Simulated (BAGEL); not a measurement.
# BPH4Cl− (SMILES P[BH2-]Cl): RI-MP2/aug-cc-pVDZ (density fitting with qzvpp-jkfit)

What is the energy change on altering one bond length of BPH4Cl− at RI-MP2/aug-cc-pVDZ (density fitting with qzvpp-jkfit)? 

Program for the calculation: BAGEL 1.2.2.

## (1) The structure to begin with

BPH4Cl−: 7 atoms, total charge -1, spin state singlet. As SMILES, `P[BH2-]Cl`. The coordinates come from a GFN2-xTB relaxation. This is one conformer, not always the lowest.

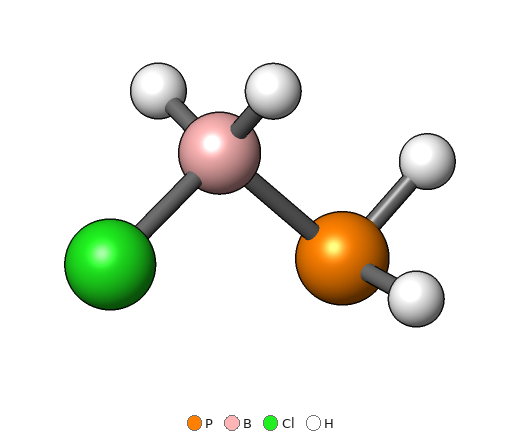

The structure, seen from a chosen angle (phosphorus orange, boron pink, chlorine green, hydrogen white).

## (2) A single-point energy at RI-MP2/aug-cc-pVDZ (density fitting with qzvpp-jkfit)

Input file job.json:

```json
{ "bagel" : [

{
  "title" : "molecule",
  "basis" : "aug-cc-pvdz.json",
  "df_basis" : "qzvpp-jkfit",
  "angstrom" : true,
  "geometry" : [
    { "atom" : "P", "xyz" : [      -1.254890,       0.303230,      -0.113500 ] },
    { "atom" : "B", "xyz" : [       0.635280,      -0.030820,       0.389500 ] },
    { "atom" : "Cl", "xyz" : [       0.664850,      -1.615020,       1.354400 ] },
    { "atom" : "H", "xyz" : [      -1.363360,      -0.640060,      -1.119330 ] },
    { "atom" : "H", "xyz" : [      -1.001300,       1.302730,      -1.037310 ] },
    { "atom" : "H", "xyz" : [       1.315820,      -0.173880,      -0.586990 ] },
    { "atom" : "H", "xyz" : [       1.003600,       0.853800,       1.113230 ] }
  ]
},

{ "title" : "hf", "charge" : -1 },

{ "title" : "mp2", "charge" : -1, "ncore" : 11 }

]}
```

The basis set aug-cc-pVDZ is read from a file made from the Basis Set Exchange's data (not shown).

Command:

```
$ BAGEL_NUM_THREADS=1 BAGEL job.json > job.out
```

Output:

```text
* using 1 threads per process

  ===============================================================
  ===============================================================

  *** Geometry ***

  { "atom" : "P", "xyz" : [     -2.371398,      0.573022,     -0.214484 ] },
  { "atom" : "B", "xyz" : [      1.200505,     -0.058241,      0.736048 ] },
  { "atom" : "Cl", "xyz" : [      1.256384,     -3.051945,      2.559445 ] },
  { "atom" : "H", "xyz" : [     -2.576377,     -1.209538,     -2.115227 ] },
  { "atom" : "H", "xyz" : [     -1.892183,      2.461803,     -1.960232 ] },
  { "atom" : "H", "xyz" : [      2.486539,     -0.328586,     -1.109250 ] },
  { "atom" : "H", "xyz" : [      1.896529,      1.613448,      2.103700 ] },

  Number of auxiliary basis functions:      403

  Since a DF basis is specified, we compute 2- and 3-index integrals:
    o Being stored without compression. Storage requirement is 0.041 GB

  Number of basis functions:      113
  Number of electrons      :       41

    * METHOD: MOLECULE                             0.16

  *** RHF ***

  === Nuclear Repulsion ===
   125.2316167133

      * DIIS with orbital gradients will be used.

  === RHF iteration (aug-cc-pvdz.json) ===
      0       -826.98262782          0.02336623           0.06
      1       -827.23387027          0.01369850           0.06
      2       -827.31865839          0.00163821           0.06
      3       -827.32154411          0.00040622           0.06
      4       -827.32173421          0.00011944           0.06
      5       -827.32175154          0.00003097           0.06
      6       -827.32175250          0.00000746           0.06
      7       -827.32175256          0.00000228           0.06
      8       -827.32175256          0.00000089           0.06
      9       -827.32175257          0.00000029           0.06
     10       -827.32175257          0.00000009           0.06
     11       -827.32175257          0.00000003           0.06
     12       -827.32175257          0.00000001           0.06
     13       -827.32175257          0.00000000           0.06
    * SCF iteration converged.

    * Permanent dipole moment:
           (    0.181560,     0.118020,     0.257693) a.u.

    * METHOD: HF                                   0.93

  *** RHF ***

  === Nuclear Repulsion ===
   125.2316167133

      * DIIS with orbital gradients will be used.

  === RHF iteration (aug-cc-pvdz.json) ===
      0       -827.32175257          0.00000000           0.05
    * SCF iteration converged.

    * Permanent dipole moment:
           (    0.181560,     0.118020,     0.257693) a.u.

  === DF-MP2 calculation ===

    * freezing 11 orbitals
    * 3-index integral transformation done
    * assembly done

      MP2 correlation energy:   -0.4025333274      0.03

      MP2 total energy:       -827.7242858926

    * METHOD: MP2                                  0.15

  ===============================================================
```

It took 1.4 s on 1 thread of Arm Neoverse V2, shared host; peak memory 0.13 GiB.

## (3) The distorted shape, same level

Input file input.json:

```json
{ "bagel" : [

{
  "title" : "molecule",
  "basis" : "aug-cc-pvdz.json",
  "df_basis" : "qzvpp-jkfit",
  "angstrom" : true,
  "geometry" : [
    { "atom" : "P", "xyz" : [   -2.199965,    0.470253,   -0.364997 ] },
    { "atom" : "B", "xyz" : [    0.635280,   -0.030820,    0.389500 ] },
    { "atom" : "Cl", "xyz" : [    0.664850,   -1.615020,    1.354400 ] },
    { "atom" : "H", "xyz" : [   -2.308435,   -0.473037,   -1.370827 ] },
    { "atom" : "H", "xyz" : [   -1.946375,    1.469753,   -1.288807 ] },
    { "atom" : "H", "xyz" : [    1.315820,   -0.173880,   -0.586990 ] },
    { "atom" : "H", "xyz" : [    1.003600,    0.853800,    1.113230 ] }
  ]
},
{
  "title" : "hf",
  "charge" : -1
},
{
  "title" : "mp2",
  "charge" : -1,
  "ncore" : 11
}

]}
```

The basis set aug-cc-pVDZ is read from a file made from the Basis Set Exchange's data (not shown).

Command:

```
$ BAGEL_NUM_THREADS=1 BAGEL input.json > input.out
```

Output:

```text
* using 1 threads per process

  ===============================================================
  ===============================================================

  *** Geometry ***

  { "atom" : "P", "xyz" : [     -4.157331,      0.888649,     -0.689744 ] },
  { "atom" : "B", "xyz" : [      1.200505,     -0.058241,      0.736048 ] },
  { "atom" : "Cl", "xyz" : [      1.256384,     -3.051945,      2.559445 ] },
  { "atom" : "H", "xyz" : [     -4.362310,     -0.893910,     -2.590488 ] },
  { "atom" : "H", "xyz" : [     -3.678116,      2.777431,     -2.435492 ] },
  { "atom" : "H", "xyz" : [      2.486539,     -0.328586,     -1.109250 ] },
  { "atom" : "H", "xyz" : [      1.896529,      1.613448,      2.103700 ] },

  Number of auxiliary basis functions:      403

  Since a DF basis is specified, we compute 2- and 3-index integrals:
    o Being stored without compression. Storage requirement is 0.041 GB

  Number of basis functions:      113
  Number of electrons      :       41

    * METHOD: MOLECULE                             0.16

  *** RHF ***

  === Nuclear Repulsion ===
   105.9843182894

      * DIIS with orbital gradients will be used.

  === RHF iteration (aug-cc-pvdz.json) ===
      0       -826.79000614          0.02421268           0.06
      1       -827.08651525          0.01828122           0.06
      2       -827.26100347          0.00280870           0.06
      3       -827.27021467          0.00071147           0.06
      4       -827.27123231          0.00025207           0.06
      5       -827.27135555          0.00008367           0.06
      6       -827.27136538          0.00002794           0.06
      7       -827.27136659          0.00000725           0.06
      8       -827.27136666          0.00000222           0.06
      9       -827.27136667          0.00000060           0.06
     10       -827.27136667          0.00000025           0.06
     11       -827.27136667          0.00000009           0.06
     12       -827.27136667          0.00000003           0.06
     13       -827.27136667          0.00000001           0.06
     14       -827.27136667          0.00000000           0.06
    * SCF iteration converged.

    * Permanent dipole moment:
           (   -1.008792,     0.527108,    -0.234471) a.u.

    * METHOD: HF                                   0.99

  *** RHF ***

  === Nuclear Repulsion ===
   105.9843182894

      * DIIS with orbital gradients will be used.

  === RHF iteration (aug-cc-pvdz.json) ===
      0       -827.27136667          0.00000000           0.05
    * SCF iteration converged.

    * Permanent dipole moment:
           (   -1.008792,     0.527109,    -0.234471) a.u.

  === DF-MP2 calculation ===

    * freezing 11 orbitals
    * 3-index integral transformation done
    * assembly done

      MP2 correlation energy:   -0.3979679025      0.03

      MP2 total energy:       -827.6693345722

    * METHOD: MP2                                  0.16

  ===============================================================
```

Wall time 1.5 s (1 thread of Arm Neoverse V2, shared host); peak memory 0.13 GiB.

## (4) Summary of results

Level: RI-MP2/aug-cc-pVDZ (density fitting with qzvpp-jkfit), 11 core orbitals frozen.

| quantity | value |
| --- | --- |
| first shape: total energy | -827.72429 Eh |
| first shape: correlation energy (11 core orbitals frozen) | -402.5 mEh |
| distorted shape: total energy | -827.66933 Eh |
| distorted shape: correlation energy (11 core orbitals frozen) | -398.0 mEh |
| energy change with the P1–B2 bond stretched from 1.984 to 2.976 Å | 1.495 eV |

With the P1–B2 bond stretched from 1.984 to 2.976 Å the energy rises by 1.50 eV (144 kJ/mol). The first shape isn't relaxed at this level, so the change isn't measured from a minimum.
